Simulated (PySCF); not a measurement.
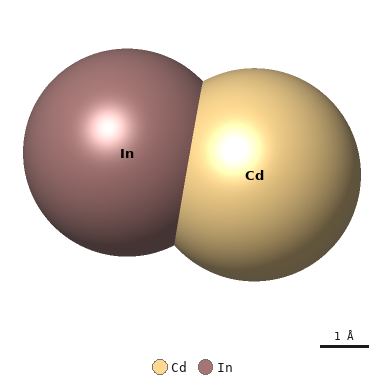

A diatomic species, drawn at its MP2/STO-3G (UHF) bond length. The species is neutral and a spin doublet. Singly occupied orbitals: σ↑. Program: PySCF 2.14.0; non-relativistic.

Give the equilibrium distance, the harmonic wavenumber and the dissociation energy to ground-configuration atoms with LC-wPBE/STO-3G (UKS); MP2/STO-3G (UHF); PBE/STO-3G (UKS).

The species is CdIn.

```
               level  r_e (Å)  ω_e (cm⁻¹)  D_e (eV)
LC-wPBE/STO-3G (UKS)    2.310         262      2.55
    MP2/STO-3G (UHF)    2.717         110      0.99
    PBE/STO-3G (UKS)    2.253         330      3.72
```
